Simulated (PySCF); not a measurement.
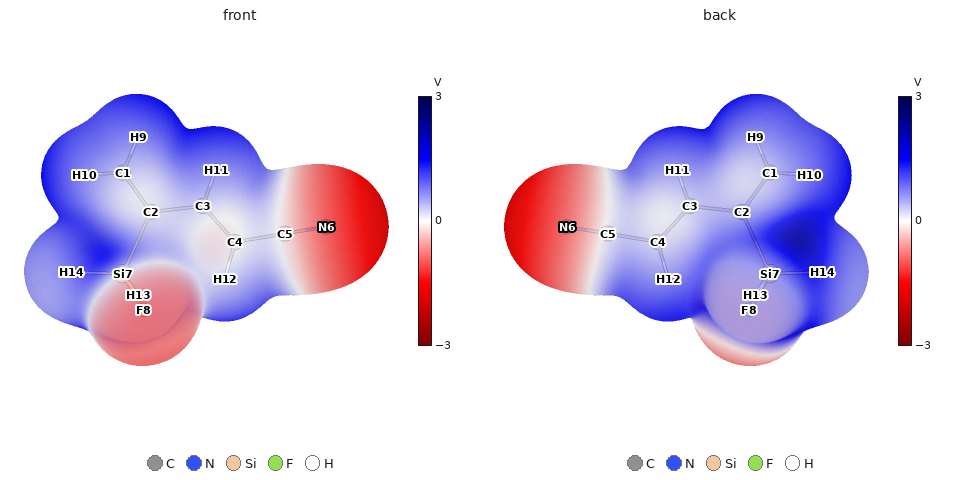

The picture shows: C5H6FNSi (SMILES C=C(/C=C/C#N)[SiH2]F). The electrostatic potential painted on the density surface at 0.002 e/bohr³, seen from the front and from behind; the colour scale runs from red (negative) to blue (positive).

Geometry: GFN2-xTB.

Level of theory: PBE0/pcSseg-1, SCF density, gas phase, non-relativistic (PySCF 2.14.0).

Input

```
{"job": {"kind": "nmr", "xc": "PBE0", "basis": "pcSseg-1"}, "charge": 0, "multiplicity": 1}
C     -1.007944     1.295742    -1.372967
C     -0.545571     0.434202    -0.458431
C      0.883160     0.207931    -0.381954
C      1.486543    -0.621145     0.483013
C      2.880298    -0.786580     0.501930
N      4.019892    -0.924531     0.516975
Si    -1.739089    -0.471492     0.701928
F     -1.251545    -0.216160     2.217639
H     -0.349324     1.822724    -2.047270
H     -2.058455     1.505629    -1.479146
H      1.495627     0.763458    -1.084008
H      0.936430    -1.197975     1.213663
H     -1.680777    -1.917813     0.535804
H     -3.069923     0.105535     0.630657
```

Command:

```sh
OMP_NUM_THREADS=1 python probes_run.py task.json out
```

> Which sites attract a positive test charge, and which a negative one?

A positive charge is drawn to the negative regions and a negative charge to the positive ones. The most negative region (about −1.9 V, or −44 kcal/mol for a unit charge) lies over N6, the most positive (about +2.1 V, or +48 kcal/mol for a unit charge) over Si7. N6 is a likely acceptor of a hydrogen bond.

> What dipole moment does the calculation give?

Its dipole moment is 5.36 D.

The PBE0/pcSseg-1 NMR shielding run behind this (14 atoms in its input) took 48 s of wall time on one thread of Arm Neoverse N1, with a peak memory of 0.73 GiB. The host was shared with other jobs.
